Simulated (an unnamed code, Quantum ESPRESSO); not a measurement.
# The work function of Ni(100), 5 layers, one monolayer of C on top sites, level by level, part 7 of 12

How much energy does it take to lift an electron out of Ni(100), 5 layers, one monolayer of C on top sites, and how far do the settings matter?

Quantum ESPRESSO 7.5; plane-wave DFT, PBE, GBRV ultrasoft pseudopotentials; geometry and cross-check by the unnamed code with PAW datasets.

So far. Step 10 (Ground state: open boundaries by the effective …): The upper level is 6.526 eV against 6.523 eV from the periodic run. Step 11 (SCF with pw.x, with startingpot = atomic): The message is a late symptom: the SCF loop had diverged, with an estimated accuracy of 3.16e+04 Ry in its last cycle.

## Step 13: SCF with pw.x: revPBE, GBRV ultrasoft

Level of this step: plane-wave DFT, revPBE, GBRV ultrasoft pseudopotentials made under PBE (Quantum ESPRESSO).

The run with open boundaries is repeated, now from the density of the periodic run.

Next, another level on the same atoms.

gbrv-revpbe.in reads:

```
&control
  prefix = 'gbrv-revpbe'
  outdir = './out'
  pseudo_dir = './pseudo'
  calculation = 'scf'
  tprnfor = .true.
/
&system
  ibrav = 0
  nat = 6
  ntyp = 2
  ecutwfc = 40
  ecutrho = 200
  input_dft = 'revpbe'
  occupations = 'smearing'
  smearing = 'mv'
  degauss = 0.02
  assume_isolated = 'esm'
  esm_bc = 'bc1'
  nspin = 2
  starting_magnetization(1) = 0.12
/
&electrons
  conv_thr = 1e-07
  mixing_beta = 0.4
  electron_maxstep = 120
  mixing_mode = 'local-TF'
  startingpot = 'file'
/
ATOMIC_SPECIES
  Ni  58.6934  ni_pbe_v1.4.uspp.F.UPF
  C   12.0110  c_pbe_v1.2.uspp.F.UPF
CELL_PARAMETERS angstrom
  2.48901586980000 0.00000000000000 0.00000000000000
  0.00000000000000 2.48901586980000 0.00000000000000
  0.00000000000000 0.00000000000000 26.04000000000000
ATOMIC_POSITIONS crystal
  Ni  0.000000000000 0.000000000000 -0.168558319898
  Ni  0.500000000000 0.500000000000 -0.100969994298
  Ni  0.000000000000 0.000000000000 -0.033381668598
  Ni  0.500000000000 0.500000000000 0.033440695370
  Ni  -0.000000000000 0.000000000000 0.104249706540
  C   0.000000000000 0.000000000000 0.168558319898
K_POINTS automatic
  12 12 1 0 0 0
```

On the command line:

```sh
cp -r out/gbrv-revpbe.pre.save out/gbrv-revpbe.save
OMP_NUM_THREADS=1 mpirun -n 4 pw.x -nk 4 -in gbrv-revpbe.in > gbrv-revpbe.out
```

The program printed:

```text
[banner, memory and clock lines left out]
Program PWSCF v.7.5 starts
[citation notice left out]

[...]
Message from routine setup:
[...]
bravais-lattice index     =            0
     lattice parameter (alat)  =       4.7036  a.u.
     unit-cell volume          =    1088.6616 (a.u.)^3
     number of atoms/cell      =            6
     number of atomic types    =            2
     number of electrons       =        94.00
     number of Kohn-Sham states=           56
     kinetic-energy cutoff     =      40.0000  Ry
     charge density cutoff     =     200.0000  Ry
     scf convergence threshold =      1.0E-07
     mixing beta               =       0.4000
     number of iterations used =            8  local-TF  mixing
     Exchange-correlation= REVPBE
                           (   1   4   4   4   0   0   0)

     Effective Screening Medium Method
     Boundary Conditions: Vacuum-Slab-Vacuum
     total charge in unit cell        =   0.0000
     grid points for fit at edges     =        4

[...]
PseudoPot. # 1 for Ni read from file:
     ./pseudo/ni_pbe_v1.4.uspp.F.UPF
     Pseudo is Ultrasoft + core correction, Zval = 18.0
     Generated by new atomic code, or converted to UPF format
     Using radial grid of  865 points,  6 beta functions with:
                l(1) =   0
                l(2) =   0
                l(3) =   1
                l(4) =   1
                l(5) =   2
                l(6) =   2
     Q(r) pseudized with 10 coefficients,  rinner =    0.980   0.980   0.980
                                                       0.980   0.980

     PseudoPot. # 2 for C  read from file:
     ./pseudo/c_pbe_v1.2.uspp.F.UPF
     Pseudo is Ultrasoft + core correction, Zval =  4.0
     Generated by new atomic code, or converted to UPF format
     Using radial grid of  721 points,  4 beta functions with:
                l(1) =   0
                l(2) =   0
                l(3) =   1
                l(4) =   1
     Q(r) pseudized with  8 coefficients,  rinner =    1.100   1.100   1.100

     atomic species   valence    mass     pseudopotential
     Ni               18.00    58.69340     Ni( 1.00)
     C                 4.00    12.01100     C ( 1.00)

     Starting magnetic structure
     atomic species   magnetization
     Ni              0.120
     C               0.000

      8 Sym. Ops. (no inversion) found

[...]
number of k points=    28  Marzari-Vanderbilt smearing, width (Ry)=  0.0200
[...]
Dense  grid:    52065 G-vectors     FFT dimensions: (  24,  24, 225)

     Smooth grid:    37235 G-vectors     FFT dimensions: (  20,  20, 200)

     Check: negative core charge=   -0.000013
     Generating pointlists ...
     new r_m :   0.2775 (alat units)  1.3054 (a.u.) for type    1
     new r_m :   0.2775 (alat units)  1.3054 (a.u.) for type    2

     The initial density is read from file :
     ./out/gbrv-revpbe.save/charge-density

     negative rho (up, down):  3.520E-04 4.152E-04
     Starting wfcs are   69 randomized atomic wfcs

     Self-consistent Calculation

     iteration #  1     ecut=    40.00 Ry     beta= 0.40
     Davidson diagonalization with overlap
     c_bands:  3 eigenvalues not converged
     c_bands:  4 eigenvalues not converged
     c_bands:  5 eigenvalues not converged
     c_bands:  5 eigenvalues not converged
     c_bands:  4 eigenvalues not converged
     c_bands:  2 eigenvalues not converged
     c_bands:  2 eigenvalues not converged
     c_bands:  4 eigenvalues not converged
     c_bands:  2 eigenvalues not converged
     c_bands:  5 eigenvalues not converged
     c_bands:  5 eigenvalues not converged
     c_bands:  3 eigenvalues not converged
     c_bands:  2 eigenvalues not converged
     c_bands:  2 eigenvalues not converged
     ethr =  1.00E-05,  avg # of iterations = 25.4

     negative rho (up, down):  5.586E-04 5.686E-04

     total energy              =   -1727.70541108 Ry
     estimated scf accuracy    <       3.44782543 Ry

     total magnetization       =     2.36 Bohr mag/cell
     absolute magnetization    =     2.89 Bohr mag/cell

     iteration #  2     ecut=    40.00 Ry     beta= 0.40
[...]
negative rho (up, down):  6.457E-04 7.036E-04

[...]
total energy              =   -1727.67625883 Ry
     estimated scf accuracy    <       6.12069535 Ry

     total magnetization       =     2.69 Bohr mag/cell
     absolute magnetization    =     3.16 Bohr mag/cell

     iteration #  3     ecut=    40.00 Ry     beta= 0.40
[...]
negative rho (up, down):  8.453E-04 8.049E-04

[...]
total energy              =   -1727.76972248 Ry
     estimated scf accuracy    <       1.27999205 Ry

     total magnetization       =     2.70 Bohr mag/cell
     absolute magnetization    =     3.19 Bohr mag/cell

     iteration #  4     ecut=    40.00 Ry     beta= 0.40
[...]
negative rho (up, down):  1.124E-03 1.061E-03

[...]
total energy              =   -1727.77122566 Ry
     estimated scf accuracy    <       0.67390799 Ry

     total magnetization       =     2.68 Bohr mag/cell
     absolute magnetization    =     3.16 Bohr mag/cell

     iteration #  5     ecut=    40.00 Ry     beta= 0.40
[...]
negative rho (up, down):  1.303E-03 1.235E-03

[...]
total energy              =   -1727.77244714 Ry
     estimated scf accuracy    <       0.09435342 Ry

     total magnetization       =     2.74 Bohr mag/cell
     absolute magnetization    =     3.21 Bohr mag/cell

     iteration #  6     ecut=    40.00 Ry     beta= 0.40
[...]
c_bands:  2 eigenvalues not converged
     c_bands:  1 eigenvalues not converged
     c_bands:  2 eigenvalues not converged
     c_bands:  2 eigenvalues not converged
     c_bands:  1 eigenvalues not converged
     c_bands:  2 eigenvalues not converged
[...]
negative rho (up, down):  1.238E-03 1.182E-03

[...]
total energy              =   -1727.77345949 Ry
     estimated scf accuracy    <       0.00419584 Ry

     total magnetization       =     2.81 Bohr mag/cell
     absolute magnetization    =     3.27 Bohr mag/cell

[...]
iteration # 27     ecut=    40.00 Ry     beta= 0.40
[...]
negative rho (up, down):  3.531E-04 4.158E-04

[...]
total energy              =   -1727.77397848 Ry
     estimated scf accuracy    <       0.00000067 Ry

     total magnetization       =     2.82 Bohr mag/cell
     absolute magnetization    =     3.29 Bohr mag/cell

     iteration # 28     ecut=    40.00 Ry     beta= 0.40
[...]
negative rho (up, down):  3.539E-04 4.165E-04

[...]
total energy              =   -1727.77397496 Ry
     estimated scf accuracy    <       0.00000027 Ry

     total magnetization       =     2.82 Bohr mag/cell
     absolute magnetization    =     3.29 Bohr mag/cell

     iteration # 29     ecut=    40.00 Ry     beta= 0.40
[...]
negative rho (up, down):  3.571E-04 4.197E-04

[...]
total energy              =   -1727.77396674 Ry
     estimated scf accuracy    <       0.00000013 Ry

     total magnetization       =     2.82 Bohr mag/cell
     absolute magnetization    =     3.29 Bohr mag/cell

     iteration # 30     ecut=    40.00 Ry     beta= 0.40
[...]
negative rho (up, down):  3.513E-04 4.140E-04

     Magnetic moment per site  (integrated on atomic sphere of radius R)
     atom   1 (R=0.278)  charge= 14.5305  magn=  0.7523
     atom   2 (R=0.278)  charge= 14.5094  magn=  0.7112
     atom   3 (R=0.278)  charge= 14.5105  magn=  0.6812
     atom   4 (R=0.278)  charge= 14.5206  magn=  0.6038
     atom   5 (R=0.278)  charge= 14.5241  magn=  0.0767
     atom   6 (R=0.278)  charge=  1.9785  magn=  0.0106

[...]
End of self-consistent calculation

 ------ SPIN UP ------------

          k = 0.0000 0.0000 0.0000 (  4687 PWs)   bands (ev):

  -109.5447-109.4516-109.4168-109.1690-109.0756 -70.5468 -69.8851 -69.7803
   -69.7624 -69.7624 -69.7182 -69.7182 -69.5688 -69.5688 -69.5028 -69.5027
   -69.5027 -69.4638 -69.4638 -69.3241 -17.7555 -14.2103 -12.9071 -11.2987
   -10.3827 -10.1976  -9.6808  -9.2475  -9.0889  -8.8224  -8.4028  -8.1327
    -8.0384  -8.0384  -7.8278  -7.8278  -7.3110  -7.2641  -7.2641  -7.1446
    -6.9359  -6.8827  -6.6418  -6.5996  -6.5996  -6.4721  -6.3112  -6.2267
    -6.2267  -6.2042  -5.7829  -4.0822  -1.7379  -1.7379  -1.1965  -0.1122

          k = 0.0000 0.0833 0.0000 (  4689 PWs)   bands (ev):

  -109.5440-109.4506-109.4162-109.1683-109.0749 -70.5461 -69.8836 -69.7885
   -69.7623 -69.7611 -69.7261 -69.7180 -69.5770 -69.5680 -69.5108 -69.5024
   -69.5007 -69.4711 -69.4633 -69.3235 -17.6400 -14.0340 -12.7456 -11.1575
   -10.2916 -10.0888  -9.6246  -9.2065  -9.0313  -8.7868  -8.3880  -8.1609
    -8.0584  -8.0140  -7.8723  -7.8237  -7.5799  -7.3157  -7.2444  -7.0194
    -6.8930  -6.8893  -6.7817  -6.7412  -6.5990  -6.4646  -6.4289  -6.3762
    -6.2797  -6.1759  -5.3534  -3.6504  -2.2008  -1.6888  -1.0235   0.0568

[...]
the Fermi energy is    -5.5851 ev

!    total energy              =   -1727.77399352 Ry
     estimated scf accuracy    <       0.00000003 Ry
     smearing contrib. (-TS)   =       0.00050180 Ry
     internal energy E=F+TS    =   -1727.77449532 Ry

     The total energy is F=E-TS. E is the sum of the following terms:
     one-electron contribution =   28389.42745841 Ry
     hartree contribution      =  -14213.97649646 Ry
     xc contribution           =    -181.28747456 Ry
     ewald contribution        =  -15721.93798271 Ry

     total magnetization       =     2.82 Bohr mag/cell
     absolute magnetization    =     3.29 Bohr mag/cell

     convergence has been achieved in  30 iterations

     negative rho (up, down):  3.513E-04 4.140E-04

     Forces acting on atoms (cartesian axes, Ry/au):

     atom    1 type  1   force =     0.00000000    0.00000000    0.00765685
     atom    2 type  1   force =     0.00000000    0.00000000   -0.01557731
     atom    3 type  1   force =     0.00000000    0.00000000    0.00225042
     atom    4 type  1   force =     0.00000000    0.00000000   -0.00175226
     atom    5 type  1   force =     0.00000000    0.00000000    0.00135452
     atom    6 type  2   force =     0.00000000    0.00000000    0.00501499

     Total force =     0.018341     Total SCF correction =     0.001293

[...]
```

Numbers from this step:

```
free energy                                                    : -23507.5627 eV
Fermi energy                                                   : -5.585 eV
site moments                                                   : 0.7523, 0.7112, 0.6812, 0.6038, 0.0767, 0.0106 μB
vacuum line at the lower end of the cell, over the Fermi level : 4.741 eV
vacuum line at the upper end of the cell, over the Fermi level : 6.429 eV
```

The potential energy, planar mean oscillates, so the rows of the table below give means over windows of 1.74 Å about each position, cut where the curve ends. Its maxima inside the range that stand out by 2 % of the span (Å: eV): -3.5: -2.23, -1.7: -2.32, 0.0: -2.45, 1.7: -1.85, 3.7: -0.410. Its minima: -4.4: -21.4, -2.7: -21.5, -0.9: -21.3, 0.9: -21.2, 2.7: -21.4, 4.4: -10.7.

Electrostatic potential energy of an electron; zero at the Fermi level. Table of potential energy, planar mean by z; means over each step:

```csv
z (Å),"potential energy, planar mean (eV)"
-12.09,4.74
-10.35,4.74
-8.61,4.74
-6.87,4.59
-5.13,-5.56
-3.39,-10.9
-1.65,-11.0
0.09,-11.2
1.83,-9.98
3.57,-8.10
5.31,1.92
7.05,6.41
8.79,6.43
10.53,6.43
12.27,6.43
```

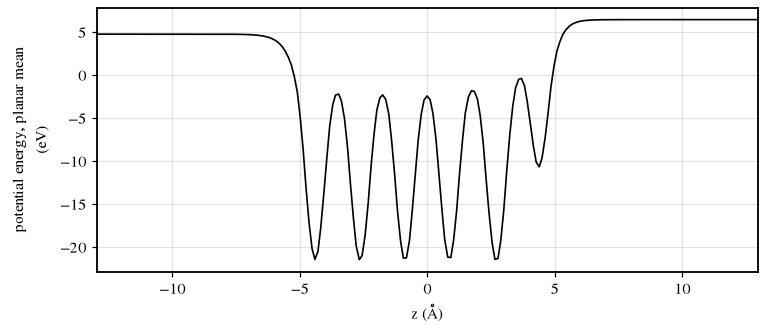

Potential energy, planar mean, plotted against z.

The upper face goes from 6.526 eV (PBE, GBRV) to 6.429 eV, a change of -0.096 eV.

## Step 14: Self-consistent run, with startingpot = atomic

Level of this step: plane-wave DFT, PW91, GBRV ultrasoft pseudopotentials made under PBE (Quantum ESPRESSO 7.5). input_dft overrides the functional of the files.

gbrv-pw91.try.in is the input of step 13 with these lines changed:

```diff
@@ -1,3 +1,3 @@
 &control
-  prefix = 'gbrv-revpbe'
+  prefix = 'gbrv-pw91'
   outdir = './out'
@@ -13,3 +13,3 @@
   ecutrho = 200
-  input_dft = 'revpbe'
+  input_dft = 'pw91'
   occupations = 'smearing'
@@ -27,3 +27,2 @@
   mixing_mode = 'local-TF'
-  startingpot = 'file'
 /
```

On the command line:

```sh
OMP_NUM_THREADS=1 mpirun -n 4 pw.x -nk 4 -in gbrv-pw91.try.in > gbrv-pw91.try.out
```

The program printed:

```text
[banner, memory and clock lines left out]
Program PWSCF v.7.5 starts

          URL

     IMPORTANT: XC functional enforced from input :
     Exchange-correlation= PW91
                           (   1   4   2   2   0   0   0)
     Any further DFT definition will be discarded
     Please, verify this is what you really want

     Message from routine setup:
     using ibrav=0 with symmetry is DISCOURAGED, use correct ibrav instead

     G-vector sticks info

     bravais-lattice index     =            0
     lattice parameter (alat)  =       4.7036  a.u.
     unit-cell volume          =    1088.6616 (a.u.)^3
     number of atoms/cell      =            6
     number of atomic types    =            2
     number of electrons       =        94.00
     number of Kohn-Sham states=           56
     kinetic-energy cutoff     =      40.0000  Ry
     charge density cutoff     =     200.0000  Ry
     scf convergence threshold =      1.0E-07
     mixing beta               =       0.4000
     number of iterations used =            8  local-TF  mixing
     Exchange-correlation= PW91
                           (   1   4   2   2   0   0   0)

     Effective Screening Medium Method
     Boundary Conditions: Vacuum-Slab-Vacuum
     total charge in unit cell        =   0.0000
     grid points for fit at edges     =        4

     celldm(1)=   4.703558  celldm(2)=   0.000000  celldm(3)=   0.000000
     celldm(4)=   0.000000  celldm(5)=   0.000000  celldm(6)=   0.000000

     crystal axes: (cart. coord. in units of alat)
               a(1) = (   1.000000   0.000000   0.000000 )
               a(2) = (   0.000000   1.000000   0.000000 )
               a(3) = (   0.000000   0.000000  10.461966 )

     reciprocal axes: (cart. coord. in units 2 pi/alat)
               b(1) = (  1.000000  0.000000  0.000000 )
               b(2) = (  0.000000  1.000000  0.000000 )
               b(3) = (  0.000000  0.000000  0.095584 )

     PseudoPot. # 1 for Ni read from file:
     ./pseudo/ni_pbe_v1.4.uspp.F.UPF
     Pseudo is Ultrasoft + core correction, Zval = 18.0
     Generated by new atomic code, or converted to UPF format
     Using radial grid of  865 points,  6 beta functions with:
                l(1) =   0
                l(2) =   0
                l(3) =   1
                l(4) =   1
                l(5) =   2
                l(6) =   2
     Q(r) pseudized with 10 coefficients,  rinner =    0.980   0.980   0.980
                                                       0.980   0.980

     PseudoPot. # 2 for C  read from file:
     ./pseudo/c_pbe_v1.2.uspp.F.UPF
     Pseudo is Ultrasoft + core correction, Zval =  4.0
     Generated by new atomic code, or converted to UPF format
     Using radial grid of  721 points,  4 beta functions with:
                l(1) =   0
                l(2) =   0
                l(3) =   1
[...]
negative rho (up, down):  4.385E+01 4.587E+01

     total energy              =  -33140.25684903 Ry
     estimated scf accuracy    <   38756.53781133 Ry

     total magnetization       =    -0.04 Bohr mag/cell
     absolute magnetization    =     0.56 Bohr mag/cell

     iteration # 13     ecut=    40.00 Ry     beta= 0.40
     Davidson diagonalization with overlap
     c_bands:  2 eigenvalues not converged
     c_bands:  2 eigenvalues not converged
     c_bands:  1 eigenvalues not converged
     ethr =  1.00E-02,  avg # of iterations =  7.1

     negative rho (up, down):  3.613E+01 3.581E+01

     total energy              =  -40888.79884683 Ry
     estimated scf accuracy    <   41812.92586109 Ry

     total magnetization       =     0.06 Bohr mag/cell
     absolute magnetization    =     0.54 Bohr mag/cell

     iteration # 14     ecut=    40.00 Ry     beta= 0.40
     Davidson diagonalization with overlap
     c_bands:  2 eigenvalues not converged
     ethr =  1.00E-02,  avg # of iterations =  3.6

     negative rho (up, down):  3.038E+01 3.243E+01

     total energy              =  -19850.71530478 Ry
     estimated scf accuracy    <   43413.23621103 Ry

     total magnetization       =     0.12 Bohr mag/cell
     absolute magnetization    =     0.48 Bohr mag/cell

     iteration # 15     ecut=    40.00 Ry     beta= 0.40
     Davidson diagonalization with overlap
     c_bands:  1 eigenvalues not converged
     ethr =  1.00E-02,  avg # of iterations =  6.0

     negative rho (up, down):  4.543E+01 4.445E+01

     total energy              =  -38708.41883537 Ry
     estimated scf accuracy    <   39362.37361462 Ry

     total magnetization       =    -0.31 Bohr mag/cell
     absolute magnetization    =     0.60 Bohr mag/cell

     iteration # 16     ecut=    40.00 Ry     beta= 0.40
     Davidson diagonalization with overlap
     c_bands:  1 eigenvalues not converged
     c_bands:  2 eigenvalues not converged
     ethr =  1.00E-02,  avg # of iterations =  4.4

     negative rho (up, down):  2.487E+01 2.483E+01

     total energy              =   -8551.75734325 Ry
     estimated scf accuracy    <   44242.65814576 Ry

     total magnetization       =    -0.04 Bohr mag/cell
     absolute magnetization    =     0.52 Bohr mag/cell

     iteration # 17     ecut=    40.00 Ry     beta= 0.40
     Davidson diagonalization with overlap
     c_bands:  1 eigenvalues not converged
     c_bands:  1 eigenvalues not converged
     ethr =  1.00E-02,  avg # of iterations = 17.5

     negative rho (up, down):  2.690E+01 2.699E+01

     total energy              =  -13315.42880518 Ry
     estimated scf accuracy    <   42991.35827110 Ry

     total magnetization       =     0.17 Bohr mag/cell
     absolute magnetization    =     0.64 Bohr mag/cell

     iteration # 18     ecut=    40.00 Ry     beta= 0.40
     Davidson diagonalization with overlap
     ethr =  1.00E-02,  avg # of iterations =  4.2

     negative rho (up, down):  1.394E+02 1.478E+02

     total energy              =   38126.42913098 Ry
     estimated scf accuracy    <   43104.50279045 Ry

     total magnetization       =     0.21 Bohr mag/cell
     absolute magnetization    =     0.55 Bohr mag/cell

     iteration # 19     ecut=    40.00 Ry     beta= 0.40
     Davidson diagonalization with overlap
[MPI's abort notice left out]

"abort". This may have caused other processes in the application to be
terminated by signals sent by prterun (as reported here).
```

This try failed: “exit 1”.

The message is a late symptom: the SCF loop had diverged, with an estimated accuracy of 4.31e+04 Ry in its last cycle.

(Continued in part 8 of 12.)

[Logs are printed without paths, hosts, clocks, repeated set-up lines and the standing remarks that a program may print on its own settings, such as how far it seeks lower states.]

[Hosts, paths, dates, database ids (printed as entryN), source tags and the programs' standing remarks are cut or masked in the printed files.]

[Maps of the electrostatic potential energy from the unnamed code leave out the sawtooth potential of an applied field or a dipole correction, so their vacuum need not be flat; planar profiles and work functions include it.]
